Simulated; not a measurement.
## Run report: La8ZnGa6O24, single-point calculation (part 1 of 2)

The run: single-point calculation of La8ZnGa6O24 (defect cell, 39 atoms in the cell). Method and program: DFT, HSE06, PAW, plane waves (unnamed code).

Figures and captions count atoms from 1; the log counts them from 0 in places.

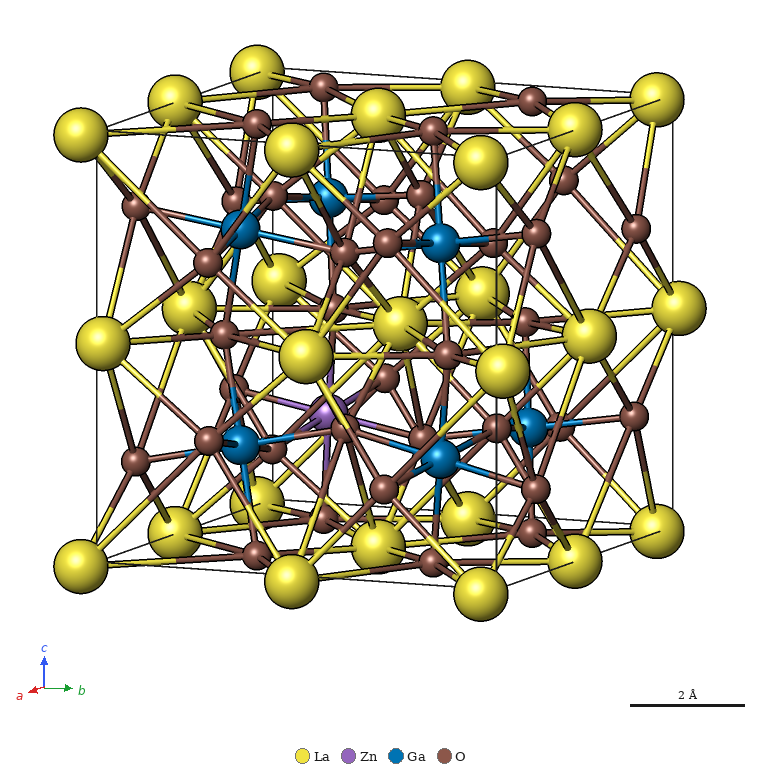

**Figure 1.** The structure (ball-and-stick view of the cell of the calculation, seen slightly off an axis).

**Input**
```yaml
crystal:
  lattice:
    - [7.729308, 0.000000, 0.000000]
    - [0.000000, 7.729308, 0.000000]
    - [0.000000, 0.000000, 7.729308]
  atoms:
    - { symbol: La, position: [0.018853, 0.969313, 0.990165] }
    - { symbol: La, position: [0.995466, 0.014151, 0.506364] }
    - { symbol: La, position: [0.023958, 0.498610, 0.989903] }
    - { symbol: La, position: [0.993091, 0.520825, 0.508199] }
    - { symbol: La, position: [0.507753, 0.979587, 0.992922] }
    - { symbol: La, position: [0.476136, 0.001447, 0.511307] }
    - { symbol: La, position: [0.504759, 0.486398, 0.994260] }
    - { symbol: La, position: [0.481782, 0.530828, 0.510549] }
    - { symbol: Zn, position: [0.250230, 0.250171, 0.250389] }
    - { symbol: Ga, position: [0.250139, 0.250149, 0.750423] }
    - { symbol: Ga, position: [0.250277, 0.750145, 0.250403] }
    - { symbol: Ga, position: [0.750147, 0.250159, 0.250468] }
    - { symbol: Ga, position: [0.750134, 0.250110, 0.750392] }
    - { symbol: Ga, position: [0.750350, 0.750165, 0.250487] }
    - { symbol: Ga, position: [0.750248, 0.750116, 0.750444] }
    - { symbol: O, position: [0.207373, 0.218814, 0.998329] }
    - { symbol: O, position: [0.292822, 0.281703, 0.502438] }
    - { symbol: O, position: [0.276353, 0.770640, 0.011140] }
    - { symbol: O, position: [0.224485, 0.729953, 0.489764] }
    - { symbol: O, position: [0.778795, 0.303342, 0.002063] }
    - { symbol: O, position: [0.721268, 0.196911, 0.498764] }
    - { symbol: O, position: [0.709482, 0.713818, 0.001700] }
    - { symbol: O, position: [0.791222, 0.786344, 0.499251] }
    - { symbol: O, position: [0.999343, 0.280786, 0.298220] }
    - { symbol: O, position: [0.996722, 0.277212, 0.710380] }
    - { symbol: O, position: [0.996735, 0.717772, 0.213323] }
    - { symbol: O, position: [0.990223, 0.723848, 0.783658] }
    - { symbol: O, position: [0.501053, 0.219792, 0.202416] }
    - { symbol: O, position: [0.503501, 0.223015, 0.790425] }
    - { symbol: O, position: [0.503923, 0.782522, 0.287575] }
    - { symbol: O, position: [0.510246, 0.776052, 0.717358] }
    - { symbol: O, position: [0.221553, 0.001460, 0.288019] }
    - { symbol: O, position: [0.228738, 0.009782, 0.724456] }
    - { symbol: O, position: [0.278989, 0.498879, 0.212929] }
    - { symbol: O, position: [0.271364, 0.490587, 0.776162] }
    - { symbol: O, position: [0.778558, 0.000813, 0.200449] }
    - { symbol: O, position: [0.779937, 0.002816, 0.792798] }
    - { symbol: O, position: [0.722136, 0.499502, 0.300506] }
    - { symbol: O, position: [0.720425, 0.497386, 0.708095] }
  symmetry: { detect: false }
kpoints:
  mp_grid: { grid: [1, 1, 1], shift: [0.25, 0.25, 0.25] }
hamiltonian:
  xc: hse06
scf:
  occupations: { method: fermi_dirac, width: 0.01 }
output:
  forces: true
  eigenvalues: true
  populations: true
  eigenstates: { kpoints: [[0.25, 0.25, 0.25]], e_range: [-6.0, 6.0], localisation: true }
  write_density: true
  write_potential: true
  elf: true
  volumetric_format: npy
```

Machine: 8 threads of AMD EPYC, 14 GiB of memory available, shared host.

Launch command:
```bash
dft run in.yaml --threads 8 --pin off --max-ram 13300MiB --runs-dir r --events-out ev --progress --plain
```

**The program's output**
```
La: projections on atomic orbitals take those of the free atom [Kr 4d10] 4f0 5s2 5p6 5d1 6s2, of charge +0.00 (hamiltonian.pseudopotentials.projection_atoms); the dataset's partial waves leave at most 1.9e-5 of an orbital's norm unspanned inside its sphere
Pseudopotentials: kind: paw
Functional definition: HSE06
  parameter a = 0.25
  parameter omega = 0.11/bohr
  exchange = pbe_x - a*pbe_x_sr(omega) + a*exact_x_sr(omega)
  correlation = pbe_c
Crystal: 39 atoms, lattice volume = 461.766 Å³
Basis set: ecut = 420 eV, 9045 PW (Γ), exchange–correlation on 108×108×108 points (8 copies of the dense FFT grid, shifted against one another)
Bands: 200, of which v1, the nominal top of the filled ones, is band 161 counted from 1 (160 counted from 0)
Symmetry: 1 space group operations
k-points: 1
Non-local potential: La, projectors of the file, l = 0: 3, l = 1: 2, l = 2: 2, l = 3: 3
Non-local potential: Zn, projectors of the file, l = 0: 2, l = 1: 2, l = 2: 3, l = 3: 1
Non-local potential: Ga, projectors of the file, l = 0: 2, l = 1: 2, l = 2: 3, l = 3: 1
Non-local potential: O, projectors of the file, l = 0: 2, l = 1: 2, l = 2: 1
PAW form: soft (Blöchl's): semilocal exchange-correlation on the pseudo side does not see the compensation charge
PAW frozen core: La, regenerated for the run's functional, and the local potential with it (the file was generated under x = pbe(κ = 0.804, μ = 0.2195149727645171), c = pbe(β = 0.06672455060314922))
PAW frozen core: Zn, regenerated for the run's functional, and the local potential with it (the file was generated under x = pbe(κ = 0.804, μ = 0.2195149727645171), c = pbe(β = 0.06672455060314922))
PAW frozen core: Ga, regenerated for the run's functional, and the local potential with it (the file was generated under x = pbe(κ = 0.804, μ = 0.2195149727645171), c = pbe(β = 0.06672455060314922))
PAW frozen core: O, regenerated for the run's functional, and the local potential with it (the file was generated under x = pbe(κ = 0.804, μ = 0.2195149727645171), c = pbe(β = 0.06672455060314922))
PAW one-centre angular grid: La, 590 points (default); XC on 64 Gauss nodes
PAW one-centre angular grid: Zn, 590 points (default); XC on 64 Gauss nodes
PAW one-centre angular grid: Ga, 590 points (default); XC on 64 Gauss nodes
PAW one-centre angular grid: O, 110 points (default); XC on 96 Gauss nodes
Initial density: superposition of atomic densities (neutral atoms: chi_scale 0, normalization atom), corrected by the library's trained network
Initial wavefunctions: pseudopotential atomic-orbital guess
Functional: x = pbe(κ = 0.804, μ = 0.2195149727645171), c = pbe(β = 0.06672455060314922), warm-up for x = pbe(κ = 0.804, μ = 0.2195149727645171) + 0.25 (exact − pbe) at short range (hse, ω = 0.20786987370883472 Å⁻¹), c = pbe(β = 0.06672455060314922); HSE06 as pw.x's `hse` composes it (authors' and Libxc's form: `xc: wpbeh`)
SCF iter   1: F=—  HF=-89671.903163 eV  |F-HF|=—  |Δ(HF+E_count)|=         —  Δρ=3.64e-2  dr2=8.33e0  ethr=1.77e-3  ⟨swp⟩=5.0  Hψ=907  notcnv=0
preconditioner: auto → none  [insulator: Δε(μ)=0.376 eV  Ē_g=14.073 eV  σ=0.010 eV  W_gap=1.00  n_scr=122 (ndim 8)  ℏωp=31.0 eV  f_vac=0.003  D(μ)=0.00/eV (n_scr^D=0)]
SCF iter   2: F=—  HF=-89672.893792 eV  |F-HF|=—  |Δ(HF+E_count)|=   9.91e-1  Δρ=5.45e-2  dr2=2.79e1  ethr=1.77e-3  ⟨swp⟩=5.0  Hψ=499  notcnv=0  recentre
SCF iter   3: F=—  HF=-89671.281268 eV  |F-HF|=—  |Δ(HF+E_count)|=    1.61e0  Δρ=1.69e-2  dr2=1.55e0  ethr=1.77e-3  ⟨swp⟩=3.0  Hψ=445  notcnv=0
SCF iter   4: F=—  HF=-89671.124069 eV  |F-HF|=—  |Δ(HF+E_count)|=   1.57e-1  Δρ=9.04e-3  dr2=2.78e-1  ethr=4.80e-4  ⟨swp⟩=3.0  Hψ=407  notcnv=0
SCF iter   5: F=—  HF=-89671.109173 eV  |F-HF|=—  |Δ(HF+E_count)|=   1.49e-2  Δρ=7.61e-3  dr2=3.63e-1  ethr=8.63e-5  ⟨swp⟩=10.0  Hψ=614  notcnv=0
iter 6 solved again at ethr=6.44e-6 eV; its pass at ethr=8.63e-5 eV (dr2=2.07e-2 eV) is discarded
SCF iter   6: F=—  HF=-89671.091816 eV  |F-HF|=—  |Δ(HF+E_count)|=   1.74e-2  Δρ=2.63e-3  dr2=2.03e-2  ethr=6.44e-6  ⟨swp⟩=12.0  Hψ=866  notcnv=0  defer=6
SCF iter   7: F=—  HF=-89671.090622 eV  |F-HF|=—  |Δ(HF+E_count)|=   1.19e-3  Δρ=1.80e-3  dr2=2.54e-2  ethr=6.32e-6  ⟨swp⟩=10.0  Hψ=436  notcnv=0  defer=6
SCF iter   8: F=—  HF=-89671.090154 eV  |F-HF|=—  |Δ(HF+E_count)|=   4.67e-4  Δρ=1.01e-3  dr2=7.39e-3  ethr=6.32e-6  ⟨swp⟩=13.0  Hψ=439  notcnv=0  defer=4
SCF iter   9: F=—  HF=-89671.090035 eV  |F-HF|=—  |Δ(HF+E_count)|=   1.20e-4  Δρ=7.40e-4  dr2=4.53e-3  ethr=2.30e-6  ⟨swp⟩=10.0  Hψ=489  notcnv=0  defer=6
SCF iter  10: F=—  HF=-89671.089865 eV  |F-HF|=—  |Δ(HF+E_count)|=   1.69e-4  Δρ=1.30e-4  dr2=4.97e-5  ethr=1.41e-6  ⟨swp⟩=13.0  Hψ=423  notcnv=0  defer=6
SCF iter  11: F=—  HF=-89671.089883 eV  |F-HF|=—  |Δ(HF+E_count)|=   1.75e-5  Δρ=9.58e-5  dr2=7.35e-5  ethr=1.54e-8  ⟨swp⟩=7.0  Hψ=564  notcnv=0  defer=5
SCF iter  12: F=—  HF=-89671.089880 eV  |F-HF|=—  |Δ(HF+E_count)|=   3.26e-6  Δρ=2.35e-5  dr2=3.82e-6  ethr=1.54e-8  ⟨swp⟩=3.0  Hψ=372  notcnv=0  defer=4
SCF iter  13: F=—  HF=-89671.089880 eV  |F-HF|=—  |Δ(HF+E_count)|=   9.28e-8  Δρ=1.10e-5  dr2=6.74e-7  ethr=1.19e-9  ⟨swp⟩=5.0  Hψ=441  notcnv=0  defer=2
SCF iter  14: F=-89671.089880 eV  HF=-89671.089880 eV  |F-HF|=8.15e-8  |Δ(HF+E_count)|=   6.61e-8  Δρ=3.89e-6  dr2=9.05e-8  ethr=2.09e-10  ⟨swp⟩=3.0  Hψ=431  notcnv=0
SCF 1 converged in 14 iterations: F = -89671.089880 eV  dr2 = 9.05e-8
  greatest PAW one-centre occupation: 0.998 electrons in one spin orbital (limit 2), on the Ga atom at site 13 (counted from 0), in its partial waves of l = 2
Initial density: handed on by an earlier stage of this run
Initial wavefunctions: those handed on with the density
Functional: x = pbe(κ = 0.804, μ = 0.2195149727645171) + 0.25 (exact − pbe) at short range (hse, ω = 0.20786987370883472 Å⁻¹), c = pbe(β = 0.06672455060314922); HSE06 as pw.x's `hse` composes it (authors' and Libxc's form: `xc: wpbeh`)
Exchange kernel: α = 0.2500, screened, ω = 0.2079 Å⁻¹, Wigner–Seitz truncation, v(0) = 756.4176 eV·Å³, q-mesh 1×1×1, nearest image of the exchange supercell L = 7.73 Å, pair-density grid 40×40×40, without the augmentation charges, whose exchange is taken in its separable form (sized by the pseudopotential files, 54×54×54 at the most)
Frozen-core exchange: fock
iter 1 solved again at ethr=1.52e-4 eV; its pass at ethr=1.00e-1 eV (dr2=4.90e-1 eV) is discarded
```

Time and hardware: the HSE06 single point behind this (39 atoms in its input) took 77 s (wall time) on 8 threads of AMD EPYC 9R45. The machine was shared, and the unnamed code was a development build.
